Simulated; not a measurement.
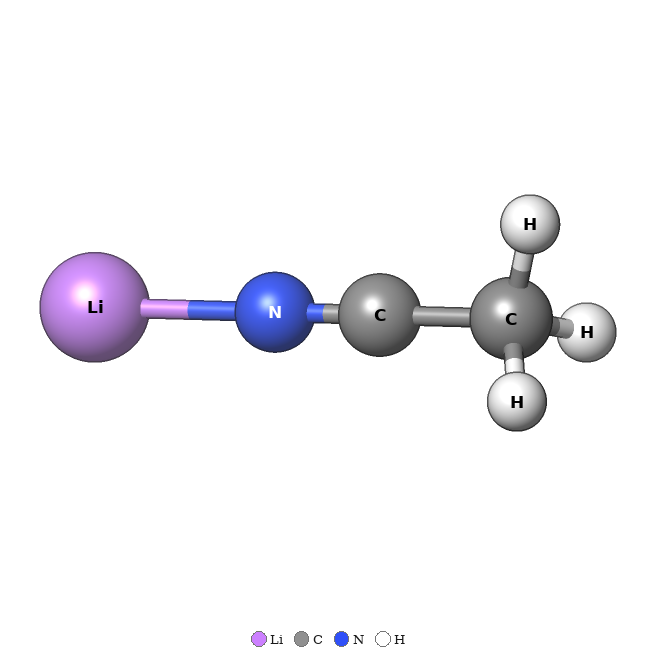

The species has charge +1 and is a spin singlet. Geometry: a pair of rigid molecules at a changed separation. Level of theory: RKS PBE0-D4/def2-TZVPPD.

> What is the HOMO energy (Kohn–Sham orbital)?

−14.65 eV.

> What is the dispersion correction?

−6.2 kJ/mol.

> Give the LUMO energy (Kohn–Sham orbital) at this level.

−4.83 eV.

The PBE0-D4/def2-TZVPPD run behind this (7 atoms in its input) took 2.1 s on 2 threads of Arm Neoverse V2. The host was shared with other jobs. The program was a development build.
